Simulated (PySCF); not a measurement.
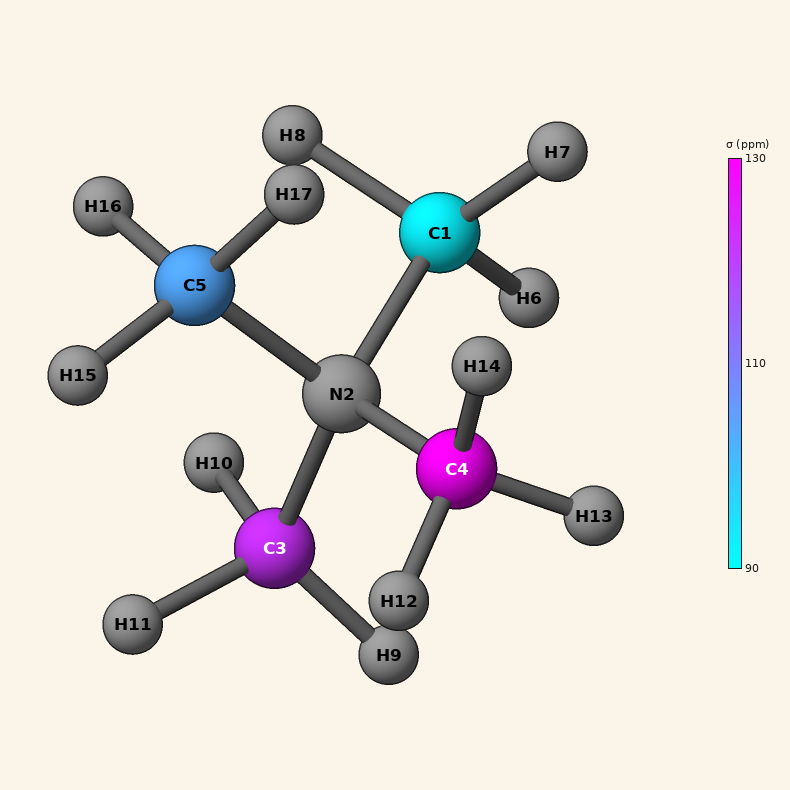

Atoms are coloured by their isotropic NMR shieldings (C only, the others grey). The species has charge +1 and is a spin singlet. Geometry: a distorted geometry made from a computed GFN2-xTB structure, not a minimum. Properties computed with GIAO PBE0/pcSseg-1 NMR shielding, non-relativistic, gas phase (PySCF 2.14.0).

List the isotropic NMR shieldings of the C atoms.

```tsv
atom	σ (ppm)
C1	91.9
C3	122.1
C4	129.4
C5	103.4
```

The PBE0/pcSseg-1 NMR shielding run behind this (17 atoms in its input) took 18 s of wall time on one thread (processor not recorded).
